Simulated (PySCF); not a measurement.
NMR shielding calculation, with input and output: CH13FSi6

System: CH13FSi6.
Method: GIAO mPW1PW91/pcSseg-1 NMR shielding, non-relativistic, IEF-PCM water (PySCF 2.14.0).

The geometry comes from this level: GFN2-xTB. Figures and captions count atoms from 1; the log counts them from 0 in places.

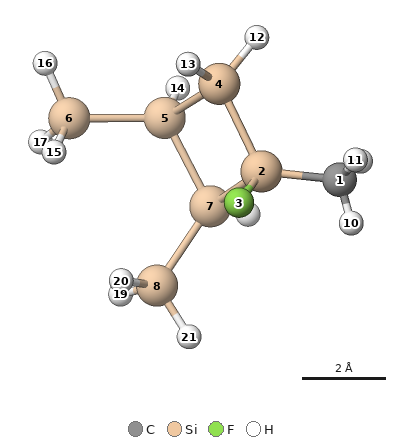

Fig. 1: The structure as given in the input (ball-and-stick view, seen at a tilt; atoms are numbered from 1 in the order of the input).

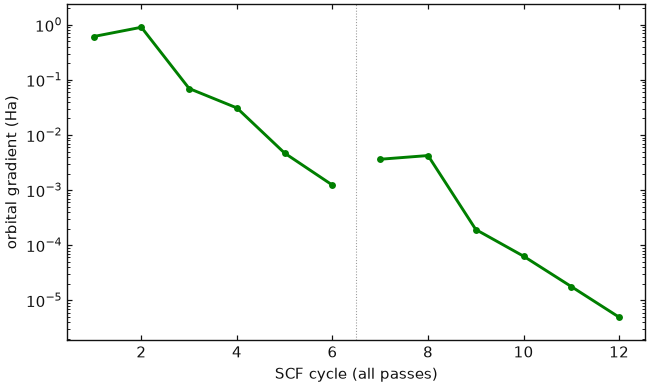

Fig. 2: Convergence of the self-consistent field: orbital gradient against the SCF cycle. The dotted line marks the change from a coarse to the final integration grid. The first 6 cycles use a coarse grid, the final grid takes over at cycle 7, and the field converges after 12 cycles in all.

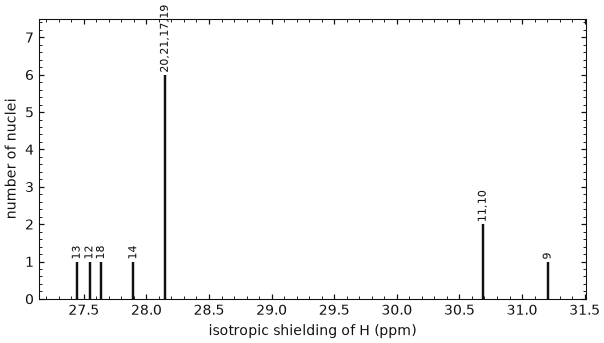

Fig. 3: Isotropic shieldings of the hydrogen nuclei in this fixed geometry, labelled by atom number; shielding grows to the right, so chemical shift grows to the left. The least shielded is H13 (27.4 ppm), the most shielded H9 (31.2 ppm).

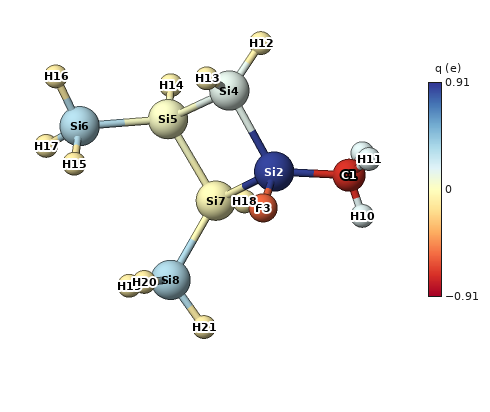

Fig. 4: IAO charges, as the colour of each atom (ball-and-stick view, seen at a tilt; atoms are numbered from 1 in the order of the input). By element: C −0.72, Si −0.02 to +0.86, F −0.56 and H −0.11 to +0.17 e.

The input and output of the run follow.

Input file:
```
{"job": {"xc": "mPW1PW91", "basis": "pcSseg-1", "solvent": "water", "kind": "nmr", "pop": true}, "charge": 0, "multiplicity": 1}
C     -3.568255    -0.394643    -0.287145
Si    -1.772428    -0.183858     0.304909
F     -1.936452     0.857426     1.563549
Si    -0.460015    -2.014355     0.980824
Si     1.323495    -1.180008    -0.346649
Si     3.319010    -0.622356     0.682393
Si    -0.050531     0.647496    -1.095303
Si     0.740997     2.810740    -0.867077
H     -3.615723    -1.057109    -1.145774
H     -3.999702     0.559549    -0.579846
H     -4.200512    -0.813858     0.491989
H     -0.995335    -3.340508     0.640936
H     -0.174953    -2.137731     2.416797
H      1.649145    -2.122881    -1.440924
H      3.065041     0.411845     1.689101
H      3.963094    -1.738450     1.379111
H      4.321272    -0.078281    -0.237476
H     -0.442932     0.464990    -2.513647
H      1.966332     3.044597    -1.638759
H      1.069789     3.055219     0.538794
H     -0.210257     3.849120    -1.273856
```

The first line tells a small driver script what to run in PySCF; the rest is the geometry in Å.

Run as:
```bash
OMP_NUM_THREADS=1 python <driver script> task.json out
```

What the program printed:
```
coarse grid: 19976 points
cycle   1  E = -1882.6487219336  dE =  1.143e-01  |g| = 6.132e-01  |ddm| = 4.190e+00
cycle   2  E = -1882.5842444096  dE =  6.448e-02  |g| = 9.037e-01  |ddm| = 1.331e+00
cycle   3  E = -1882.7173021924  dE = -1.331e-01  |g| = 6.982e-02  |ddm| = 8.394e-01
cycle   4  E = -1882.7180613629  dE = -7.592e-04  |g| = 3.100e-02  |ddm| = 7.894e-02
cycle   5  E = -1882.7182881592  dE = -2.268e-04  |g| = 4.685e-03  |ddm| = 3.069e-02
cycle   6  E = -1882.7182938045  dE = -5.645e-06  |g| = 1.231e-03  |ddm| = 7.851e-03
final grid: 164208 points
cycle   7  E = -1882.7596222110  dE = -2.240e-05  |g| = 3.634e-03  |ddm| = 2.186e-02
cycle   8  E = -1882.7596208148  dE =  1.396e-06  |g| = 4.241e-03  |ddm| = 7.226e-03
cycle   9  E = -1882.7596256058  dE = -4.791e-06  |g| = 1.924e-04  |ddm| = 3.900e-03
cycle  10  E = -1882.7596256128  dE = -7.019e-09  |g| = 6.316e-05  |ddm| = 3.204e-04
cycle  11  E = -1882.7596256139  dE = -1.049e-09  |g| = 1.772e-05  |ddm| = 1.303e-04
cycle  12  E = -1882.7596256139  dE = -8.367e-11  |g| = 4.933e-06  |ddm| = 2.789e-05
converged SCF energy = -1882.7596256139

GIAO shielding tensors (ppm)
atom      isotropic    diamagn.    paramagn.     s11        s22        s33       span
  0 C      178.037     253.766     -75.729    164.295    177.980    191.836     27.541
  1 Si     257.346     879.543    -622.197    217.995    251.040    303.002     85.008
  2 F      387.251     472.572     -85.321    329.502    411.573    420.678     91.175
  3 Si     420.876     882.481    -461.606    351.038    412.935    498.655    147.617
  4 Si     470.570     883.080    -412.511    442.963    461.912    506.834     63.871
  5 Si     457.802     880.515    -422.713    435.017    462.334    476.055     41.038
  6 Si     435.524     883.889    -448.365    360.383    445.674    500.515    140.133
  7 Si     460.813     880.847    -420.034    438.662    468.930    474.846     36.184
  8 H       31.206      30.584       0.622     27.240     28.961     37.416     10.176
  9 H       30.695      29.557       1.138     26.300     28.620     37.164     10.864
 10 H       30.682      27.992       2.689     26.498     27.964     37.583     11.085
 11 H       27.546      30.549      -3.003     23.892     25.580     33.166      9.274
 12 H       27.446      30.661      -3.215     23.864     25.623     32.850      8.986
 13 H       27.897      30.976      -3.079     24.415     25.433     33.841      9.427
 14 H       28.174      30.145      -1.970     24.608     27.123     32.792      8.185
 15 H       28.187      28.970      -0.783     24.309     25.779     34.472     10.164
 16 H       28.158      29.399      -1.241     24.452     26.043     33.977      9.524
 17 H       27.638      31.850      -4.211     25.013     25.264     32.639      7.626
 18 H       28.166      29.610      -1.444     24.330     26.289     33.879      9.549
 19 H       28.092      30.316      -2.225     24.823     26.865     32.588      7.765
 20 H       28.118      29.344      -1.227     24.185     25.829     34.340     10.155
```

Results in brief:

```json
{"quantity": "outcome", "value": "converged"}
{"quantity": "total energy", "value": "−1882.759626 hartree"}
{"quantity": "HOMO", "value": "−7.30 eV"}
{"quantity": "LUMO", "value": "−1.59 eV"}
{"quantity": "dipole moment", "value": "2.55 D"}
{"quantity": "isotropic shielding, C", "value": "178.0 ppm"}
{"quantity": "isotropic shielding, Si", "value": "257.3 to 470.6 ppm"}
{"quantity": "isotropic shielding, F", "value": "387.3 ppm"}
{"quantity": "isotropic shielding, H", "value": "27.4 to 31.2 ppm"}
{"quantity": "hardware", "value": "1 CPU thread, shared host"}
{"quantity": "wall time", "value": "50 s"}
{"quantity": "peak memory", "value": "1.4 GiB"}
```

Hardware used: one thread of Intel Xeon Platinum 8581C. The machine was shared with other jobs.
